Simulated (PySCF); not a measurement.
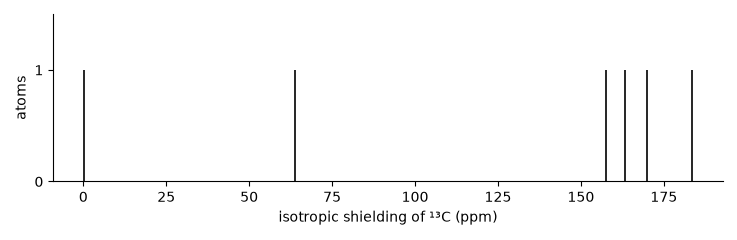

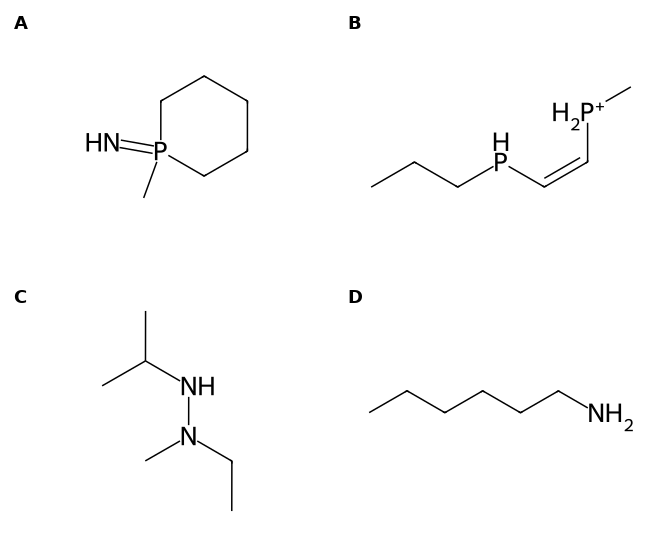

The sticks are computed shieldings of one of the molecules, for one fixed geometry (GFN2-xTB) with near-equal lines merged to their mean. Low shielding means a high chemical shift. Method: GIAO PBE0/pcSseg-1 NMR shielding, non-relativistic, gas phase (PySCF 2.14.0).

### Which molecule gives this pattern?

B, `CCCP/C=C\[PH2+]C`. Its 6 C atoms give lines at 0.1, 63.9, 157.7, 163.2, 169.8, 183.5 ppm.

The geometry is semi-empirical. Around P such bond lengths and angles can be off by a tenth of an ångström or more and by several degrees, and values that hang on the shape move with them.

Run times: 4 timed runs behind this (PBE0/pcSseg-1 NMR shielding; inputs of 22 to 24 atoms) took 28 to 57 s of wall time each, on one thread of Arm Neoverse V1 or Arm Neoverse V2. The hosts were shared, so the times are rough.
